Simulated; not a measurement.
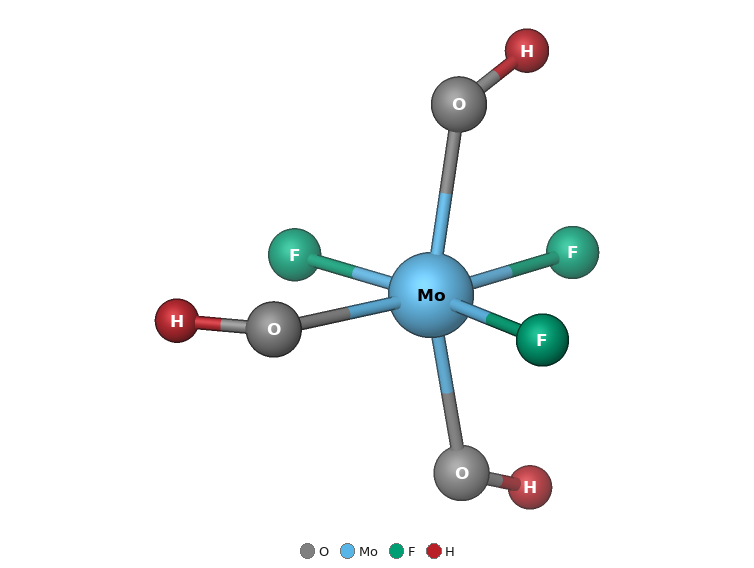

The structure as it stands in the input.

Input file:

```yaml
crystal:
  periodic: [false, false, false]
  atoms:
    - {symbol: O, position_ang: [-1.677907, -0.611696, 0.416714]}
    - {symbol: Mo, position_ang: [-0.044241, 0.050370, -0.123508]}
    - {symbol: O, position_ang: [1.454390, 1.124269, -0.133031]}
    - {symbol: O, position_ang: [0.311301, -1.047344, -1.563819]}
    - {symbol: F, position_ang: [-0.886134, 1.202355, -1.282643]}
    - {symbol: F, position_ang: [-0.266938, 0.978405, 1.536060]}
    - {symbol: F, position_ang: [0.859055, -1.277537, 0.829755]}
    - {symbol: H, position_ang: [-2.080729, -0.321362, 1.242739]}
    - {symbol: H, position_ang: [1.629989, 1.735151, 0.591448]}
    - {symbol: H, position_ang: [0.784314, -1.883911, -1.510815]}
basis:
  gaussian: {orbitals: def2-SVP}
hamiltonian: {xc: {name: revPBE}, dispersion: d4}
md: {timestep: 0.5 fs, n_steps: 30, ensemble: nvt_langevin, temperature: 1000, initial_velocities: maxwell_boltzmann, friction: 0.01, seed: 314}
```

It was started with:

```sh
dft run in.yaml --threads 8 --pin off --events-out ev --progress --plain --max-ram 20889MiB
```

Result (its end):

```
mean field -16187.32201683 eV, -594.8731119575 hartree, gradient 1.7e-5 eV, S^2 0.000000; 1 other end points of the search recorded, 0 dependent functions left out
the calculation of the forces begins
reference -16187.32211091 eV, -594.8731154148 hartree; 34, 34 occupied and 96, 96 virtual orbitals, 1350 factors
md step    30: t =    15.00 fs  T =   724.8 K  F+E_penalty+E_count = -16188.02284933 eV  E_kin = 0.936837 eV  (36 SCF iters, 7 dispersion substeps)
Total energy: -16188.02294341 eV, -594.8988705343 hartree
Atom 0 at    -1.542012    -0.822602     0.512489 Å, force    -0.445840     0.614513     1.381165 eV/Å
Atom 1 at    -0.012256     0.074630    -0.136559 Å, force    -0.312190    -1.548430    -3.274445 eV/Å
Atom 2 at     1.498091     1.186960    -0.126860 Å, force    -0.182871     0.007018     0.198256 eV/Å
Atom 3 at     0.315832    -1.051489    -1.730666 Å, force    -0.317710     0.928592     1.740611 eV/Å
Atom 4 at    -0.975276     1.112613    -1.277763 Å, force    -0.588671     0.867515    -0.636352 eV/Å
Atom 5 at    -0.301592     0.973190     1.482234 Å, force    -0.197804     1.140283     1.341459 eV/Å
Atom 6 at     0.821924    -1.197500     0.869084 Å, force     1.734192    -1.508704     0.666269 eV/Å
Atom 7 at    -1.555610    -0.646291     1.511412 Å, force    -0.459851    -0.502330    -1.324261 eV/Å
Atom 8 at     1.491384     1.633579     0.742179 Å, force     0.515650     0.423867     0.132984 eV/Å
Atom 9 at     0.435850    -1.964625    -1.412218 Å, force     0.255095    -0.422323    -0.225686 eV/Å
Dipole moment:     0.099658    -0.101625     0.372561 e Å
```

The calculation finished and met its thresholds.

A run of the calculation behind this (10 atoms in its input) took 71 s of wall time on 8 threads of AMD EPYC. The host was shared with other jobs. The program was a development build.
